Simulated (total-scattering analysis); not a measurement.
# G(r) of disordered C

Disordered C at 2700 K, in a periodic box of 600 atoms; classical molecular dynamics, AIREBO (Stuart, Tutein and Harrison, J. Chem. Phys. 112, 6472 (2000)). The density is 1.83 g/cm³, the mean pressure −8.1 GPa at fixed volume. All curves are averages over 3.0 ps. How it was made: 600 atoms placed at random at 1.83 g/cm³, melted at 6000 K for 4 ps, cooled at 400 K/ps.

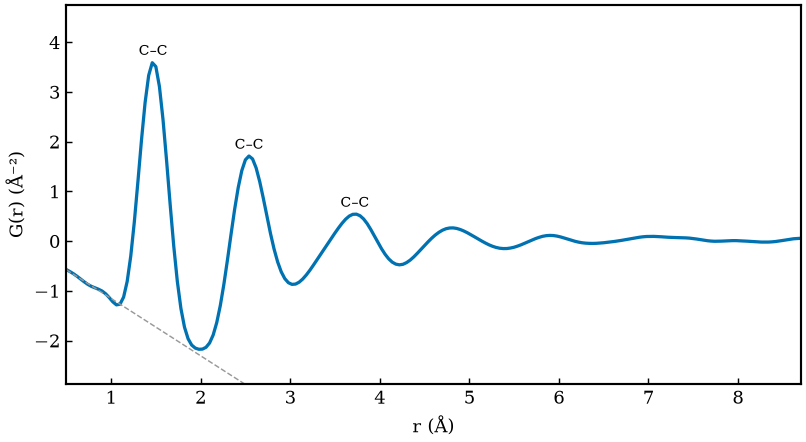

The first peak marks the nearest neighbours, whose g(r) is highest at 1.45 Å; up to the first minimum of g(r), at 1.86 Å, there are 2.9 of them. At small r no two atoms meet, and G(r) follows −4πρ₀r (dashed) with ρ₀ = 0.0918 atoms per Å³. Measured curves are checked by that slope. The curve includes the broadening of a measurement up to Q = 18 Å⁻¹ with a Lorch window.

Unless a measurement is named, the values are calculated.

The run (LAMMPS, dynamics of 67590 steps in all, C, 600 atoms) took 15 min on 1 thread of Arm Neoverse V1, shared host.
